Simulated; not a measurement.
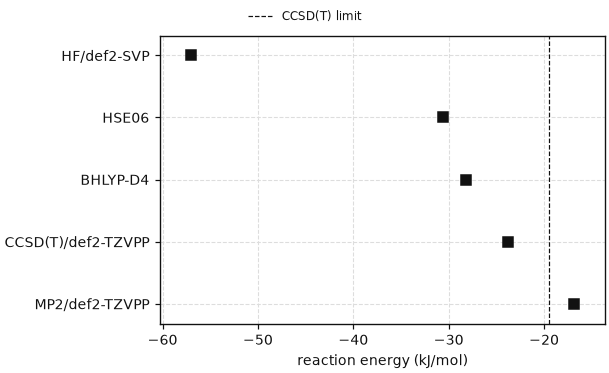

Electronic reaction energy of C₂H₇BrSi (C[SiH2]CBr) + H₂ ([H][H]) → CH₆Si (C[SiH3]) + CH₃Br (CBr) (SMILES in brackets) at several levels (functionals in def2-TZVPP unless a basis is named), isolated molecules at PBE0-D4 triple-zeta geometries, minima by their frequencies, no zero-point or thermal terms. The line is frozen-core CCSD(T) at the basis limit (MP2 extrapolated from triple and quadruple zeta, plus CCSD(T) less MP2 in a smaller set). No dispersion term is added to HSE06. The distance of HF/def2-SVP, CCSD(T)/def2-TZVPP and MP2/def2-TZVPP to the limit includes basis error. The limit lies 4.3 kJ/mol from CCSD(T)/def2-TZVPP, so the line itself is uncertain by a part of that.

Q: What do zero-point energy and temperature add?

A: Zero-point change 17.1 kJ/mol; at 298.15 K and 1 bar the CCSD(T) limit plus thermal terms gives an enthalpy of reaction of −6.8 and a free energy of −14.2 kJ/mol (harmonic PBE0-D4 modes, ideal gas).

Q: What range do the values span, the line included?

A: From −57.0 kJ/mol (HF/def2-SVP) to −16.8 kJ/mol (MP2/def2-TZVPP).

Known limits of this run: no scalar relativity up to krypton; outer-core shells are correlated without core-valence functions, which makes the correlated values less sure; one conformer of each flexible molecule.
